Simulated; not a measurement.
Atomic calculation for Hf (charge +0.5)

Hf with charge +0.5 in the configuration [Xe] 4f14 5d2.5 6s1. Computed at this level: scalar-relativistic Kohn-Sham, LDA (Slater exchange, Perdew-Wang correlation), spin-unpolarised, spherical densities, point nucleus (the in-house radial solver).

## Input
```
Z 72
configuration [Xe] 4f14 5d2.5 6s1
relativity scalar-relativistic
functional lda,pw
spin unpolarised
nucleus point
c 137.035999084
```

Energies in input and log are in hartree, lengths in bohr.

Hardware: 1 CPU thread, shared host.

## Log
```
1s      1   2.0000       -2397.33057812
2s      1   2.0000        -410.10450569
2p      1   6.0000        -360.24322184
3s      1   2.0000         -93.49257080
3p      1   6.0000         -78.59928097
3d      1  10.0000         -60.94182154
4s      1   2.0000         -18.88244779
4p      1   6.0000         -13.99404153
4d      1  10.0000          -7.67700586
4f      1  14.0000          -0.71544929
5s      1   2.0000          -2.55778408
5p      1   6.0000          -1.40401958
5d      1   2.5000          -0.20228230
6s      1   1.0000          -0.28913603
Etot -15069.036370020933
Ekin 16509.02272704827
Encl -37179.09457596712
Eh 5899.559251900919
Exc -298.52377300299713
err 1.3044261533406346e-08
it 16
```

## Slater integrals of the outer shells (hartree)

| integral | value |
| --- | --- |
| F0(5d,5d) | 0.3764 |
| F2(5d,5d) | 0.1838 |
| F4(5d,5d) | 0.1175 |
| F0(5d,6s) | 0.3038 |
| G2(5d,6s) | 0.1052 |
| F0(5d,4f) | 0.5072 |
| F2(5d,4f) | 0.1019 |
| F4(5d,4f) | 0.0465 |
| G1(5d,4f) | 0.0440 |
| G3(5d,4f) | 0.0351 |
| G5(5d,4f) | 0.0265 |
| F0(5d,5p) | 0.4669 |
| F2(5d,5p) | 0.2020 |
| G1(5d,5p) | 0.2260 |
| G3(5d,5p) | 0.1370 |
| F0(6s,6s) | 0.2705 |
| F0(6s,4f) | 0.3552 |
| G3(6s,4f) | 0.0105 |
| F0(6s,5p) | 0.3386 |
| G1(6s,5p) | 0.0254 |

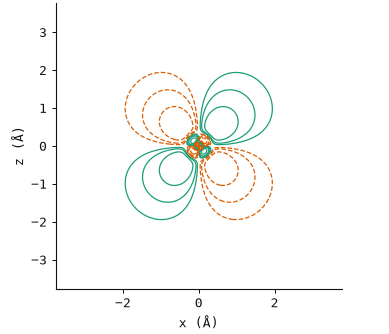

*One occupied orbital is shown. In the xz plane through the nucleus, contours of ψ are drawn, solid for positive and dashed for negative values, each about twice the one before. (1 bohr = 0.529 Å.) The radial function comes from the spherical calculation and is multiplied by a real spherical harmonic; the overall sign is chosen so that the largest lobe of P(r) is positive; at the scalar-relativistic level it is the large component.*

It is 5d(xz). It has the nodal planes xy and yz and 2 radial nodes, at r = 0.220 and 0.667 bohr. The outermost maximum of P² lies at 1.71 bohr, ⟨r⟩ = 2.44 bohr, 90 % of the charge lies within 3.99 bohr, and the eigenvalue is −5.50 eV, with 2.5 electrons in the shell.

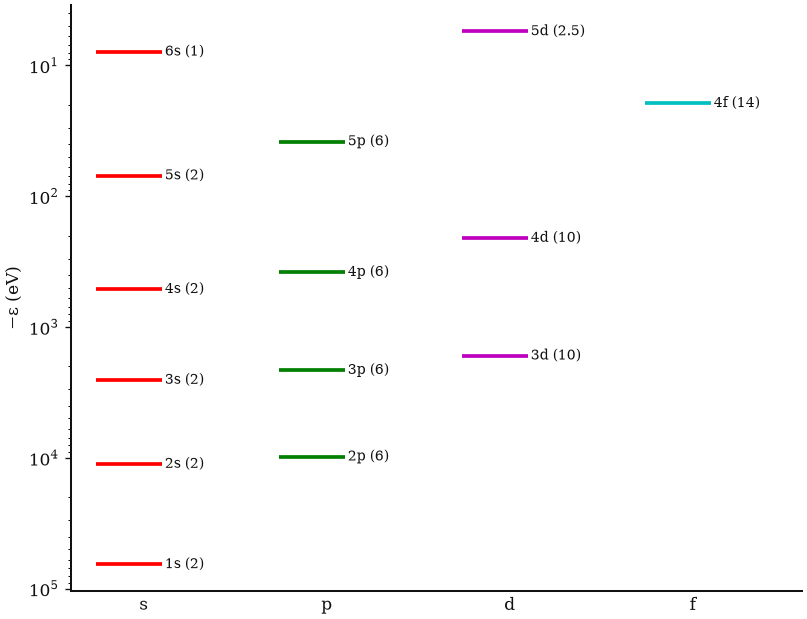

*All occupied levels, on a logarithmic scale of binding energy, are drawn by angular momentum (occupations in brackets).*

The highest occupied level is 5d at −5.50 eV. The highest 6 occupied levels, from the top down, are 5d (−5.50 eV), 6s (−7.87 eV), 4f (−19.5 eV), 5p (−38.2 eV), 5s (−69.6 eV), 4d (−208.9 eV).

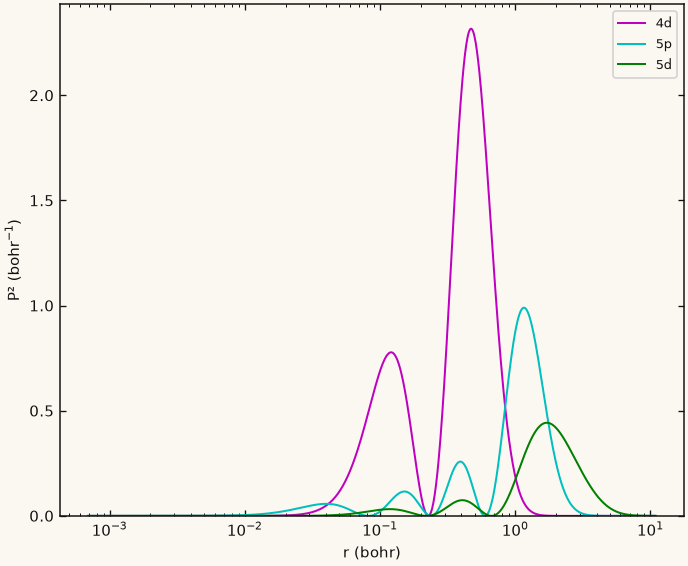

*The radial probability densities P² of 5p, 5d and 4d.*

4d: outer maximum at 0.471 bohr, ⟨r⟩ = 0.535 bohr, 1 node, eigenvalue −208.9 eV; 5p: outer maximum at 1.16 bohr, ⟨r⟩ = 1.35 bohr, 3 nodes, eigenvalue −38.2 eV; 5d: outer maximum at 1.71 bohr, ⟨r⟩ = 2.44 bohr, 2 nodes, eigenvalue −5.50 eV.

## Results in brief

```tsv
quantity	value
outcome	converged
total energy	−15069.0364 hartree
kinetic energy	16509.0227 hartree
electron–nucleus energy	−37179.0946 hartree
Hartree energy	5899.5593 hartree
exchange–correlation energy	−298.523773 hartree
radius at density 0.001 e/bohr³	4.65 bohr
SCF iterations	16
```

Run time: the run behind this took 0.13 s (wall time) on one thread (processor not recorded).
